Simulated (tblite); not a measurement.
**CHF2NSi (SMILES N#C[SiH](F)F): IPEA1-xTB**

Aim: the energy change on altering one bond length of CHF2NSi at IPEA1-xTB, from 2 runs. The job is set up through a Python script.

The calculation is run with tblite 0.8.0.

### 1 The molecule

CHF2NSi has 6 atoms, charge 0, and is taken as a singlet. As SMILES, `N#C[SiH](F)F`. Geometry: a GFN2-xTB relaxation, a rough one for these elements and not checked as a minimum.

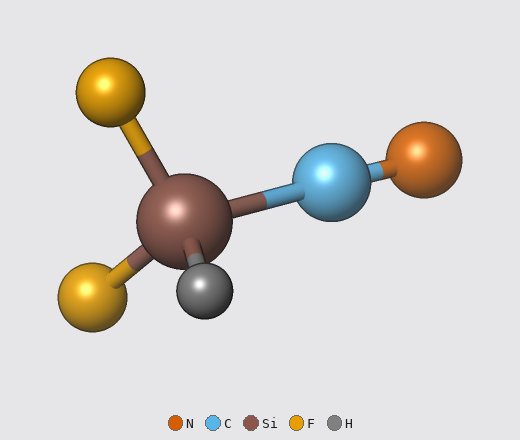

The structure, seen from a chosen angle (nitrogen orange, carbon blue, silicon brown, fluorine amber, hydrogen grey).

### 2 Energy and forces at IPEA1-xTB

xtb_job.py reads:

```python
# IPEA1-xTB energy and gradient
import json
import numpy as np
from tblite.interface import Calculator

symbols = ["N", "C", "Si", "F", "F", "H"]
numbers = np.array([7, 6, 14, 9, 9, 1])
positions = np.array([  # bohr
    [0.664654, -4.371674, 1.424305],
    [0.354002, -2.333793, 0.775846],
    [-0.151216, 1.017599, -0.167827],
    [-2.578928, 1.114598, -1.938538],
    [2.099864, 1.808657, -1.994870],
    [-0.388414, 2.764613, 1.901064],
])

calculator = Calculator("IPEA1-xTB", numbers, positions, charge=0, uhf=0)
calculator.set("verbosity", 0)
calculator.set("accuracy", 0.1)
calculator.add("spin-polarization", 1.0)
wfn = calculator.singlepoint()

print(f"Energy: {wfn.get('energy'):.8f} Eh")
eps = np.atleast_2d(wfn.get("orbital-energies")) * 27.211386
occ = np.atleast_2d(wfn.get("orbital-occupations"))
filled = occ.sum(axis=0) if eps.shape[0] == 1 else occ[0]
homo = np.nonzero(filled > 0.5)[0].max()
print(f"HOMO {eps[0, homo]:.4f} eV")
if homo + 1 < eps.shape[1]:
    print(f"LUMO {eps[0, homo + 1]:.4f} eV, gap {eps[0, homo + 1] - eps[0, homo]:.4f} eV")
mu = wfn.get("dipole") * 2.541746
print(f"Dipole moment: {np.linalg.norm(mu):.4f} D, components " + " ".join(f"{c:.4f}" for c in mu))
q = wfn.get("charges")
g = wfn.get("gradient")
print("atom     charge      dE/dx        dE/dy        dE/dz   (Eh/bohr)")
for i, s in enumerate(symbols):
    print(f"{s:<2}{i + 1:<3} {q[i]:9.4f} {g[i, 0]:12.7f} {g[i, 1]:12.7f} {g[i, 2]:12.7f}")
print(f"gradient norm {np.linalg.norm(g):.6f} Eh/bohr")
out = {k: np.asarray(wfn.get(k)).tolist() for k in ("energy", "gradient", "charges", "dipole", "orbital-energies", "orbital-occupations")}
out.update(symbols=symbols, positions=(positions * 0.529177210903).tolist())
json.dump(out, open("results.json", "w"))
```

Run with:

```sh
python xtb_job.py
```

Log:

```text
Energy: -19.59455549 Eh
HOMO -13.2914 eV
LUMO -7.1503 eV, gap 6.1411 eV
Dipole moment: 2.8983 D, components -0.3853 2.7316 0.8888
atom     charge      dE/dx        dE/dy        dE/dz   (Eh/bohr)
N 1     -0.2157   -0.0023878    0.0159843   -0.0043779
C 2      0.1007    0.0039836   -0.0271570    0.0066118
Si3      0.4328    0.0013421   -0.0053722    0.0152363
F 4     -0.1545   -0.0102886    0.0021161   -0.0136779
F 5     -0.1541    0.0087120    0.0049321   -0.0138378
H 6     -0.0092   -0.0013613    0.0094967    0.0100455
gradient norm 0.046069 Eh/bohr
```

Wall time 0.23 s (1 thread of Intel Xeon at 2.70GHz, shared host).

### 3 The distorted shape, same level

calc.py reads:

```python
# IPEA1-xTB energy and gradient
import json
import numpy as np
from tblite.interface import Calculator
from tblite.interface import symbols_to_numbers

geometry = """
N      1.379488    -2.354455     1.503338
C      1.215098    -1.276055     1.160188
Si     0.947748     0.497425     0.660818
F     -1.364710     0.589820    -1.025830
F      2.138968     0.916035    -0.306012
H      0.822228     1.421905     1.755628
"""
lines = [l.split() for l in geometry.strip().splitlines()]
symbols = [l[0] for l in lines]
numbers = np.array(symbols_to_numbers(symbols))
positions = np.array([l[1:4] for l in lines], float) / 0.529177210903

calculator = Calculator("IPEA1-xTB", numbers, positions, charge=0, uhf=0)
calculator.set("accuracy", 0.1)
calculator.add("spin-polarization", 1.0)
res = calculator.singlepoint()

print(f"total energy: {res.get('energy') * 2625.4996:.8f} kJ/mol")
eps = np.atleast_2d(res.get("orbital-energies")) * 27.211386
occ = np.atleast_2d(res.get("orbital-occupations"))
filled = occ.sum(axis=0) if eps.shape[0] == 1 else occ[0]
homo = np.nonzero(filled > 0.5)[0].max()
print(f"HOMO {eps[0, homo]:.4f} eV")
if homo + 1 < eps.shape[1]:
    print(f"LUMO {eps[0, homo + 1]:.4f} eV, gap {eps[0, homo + 1] - eps[0, homo]:.4f} eV")
mu = res.get("dipole") * 2.541746
print(f"|mu|: {np.linalg.norm(mu):.4f} D, components " + " ".join(f"{c:.4f}" for c in mu))
q = res.get("charges")
g = res.get("gradient")
print("atom     charge      dE/dx        dE/dy        dE/dz   (Eh/bohr)")
for i, s in enumerate(symbols):
    print(f"{s:<2}{i + 1:<3} {q[i]:9.4f} {g[i, 0]:12.7f} {g[i, 1]:12.7f} {g[i, 2]:12.7f}")
print(f"gradient norm {np.linalg.norm(g):.6f} Eh/bohr")
out = {k: np.asarray(res.get(k)).tolist() for k in ("energy", "gradient", "charges", "dipole", "orbital-energies", "orbital-occupations")}
out.update(symbols=symbols, positions=(positions * 0.529177210903).tolist())
json.dump(out, open("results.json", "w"))
```

Run with:

```sh
python calc.py
```

Log:

```text
------------------------------------------------------------
  cycle        total energy    energy error   density error
------------------------------------------------------------
      1     -18.78535357314  -1.8960725E+01   4.3822550E-01
      2     -18.76656185899   1.8791714E-02   4.0881421E-01
      3     -19.23338858333  -4.6682672E-01   2.1015935E-01
      4     -19.37189134841  -1.3850277E-01   8.0253780E-02
      5     -19.40232953405  -3.0438186E-02   2.2571691E-02
      6     -19.40230407075   2.5463302E-05   7.1135785E-03
      7     -19.40248670183  -1.8263109E-04   1.0320510E-03
      8     -19.40248548251   1.2193207E-06   1.1044491E-03
      9     -19.40248093499   4.5475210E-06   1.3941931E-03
     10     -19.40249276896  -1.1833963E-05   1.3386668E-04
     11     -19.40249286210  -9.3138507E-08   1.1061039E-05
     12     -19.40249286258  -4.8265392E-10   3.9170579E-06
     13     -19.40249286266  -8.7059249E-11   7.0745835E-07
------------------------------------------------------------

 total:                                   0.008 sec
total energy: -50941.23724993 kJ/mol
HOMO -11.8446 eV
LUMO -10.0577 eV, gap 1.7869 eV
|mu|: 7.3506 D, components 4.9402 2.2226 4.9685
atom     charge      dE/dx        dE/dy        dE/dz   (Eh/bohr)
N 1     -0.1603   -0.0048098    0.0144233   -0.0058492
C 2      0.1286    0.0137347   -0.0275643    0.0148651
Si3      0.5639    0.0015387   -0.0042319    0.0278897
F 4     -0.4971   -0.0472941    0.0018333   -0.0356989
F 5     -0.0945    0.0291067    0.0088448   -0.0161481
H 6      0.0594    0.0077238    0.0066948    0.0149413
gradient norm 0.085213 Eh/bohr
```

Wall time 0.18 s (1 thread of Intel Xeon at 2.70GHz, shared host).

### 4 What came out

At IPEA1-xTB:

| quantity | value |
| --- | --- |
| first shape: total energy | -19.59456 Eh |
| first shape: dipole moment | 2.90 D |
| first shape: HOMO energy | -13.29 eV |
| first shape: LUMO energy | -7.15 eV |
| first shape: HOMO–LUMO gap | 6.14 eV |
| first shape: largest force on an atom | 1.452 eV/Å |
| distorted shape: total energy | -19.40249 Eh |
| distorted shape: dipole moment | 7.35 D |
| distorted shape: HOMO energy | -11.84 eV |
| distorted shape: LUMO energy | -10.06 eV |
| distorted shape: HOMO–LUMO gap | 1.79 eV |
| distorted shape: largest force on an atom | 3.048 eV/Å |
| energy change with the Si3–F4 bond stretched from 1.591 to 2.864 Å | 5.226 eV |

With the Si3–F4 bond stretched from 1.591 to 2.864 Å the energy rises by 5.23 eV (121 kcal/mol). The first shape isn't relaxed at this level, so the change isn't measured from a minimum. The largest force (first shape) is 1.45 eV/Å: the shape isn't a stationary point for this species at this level.
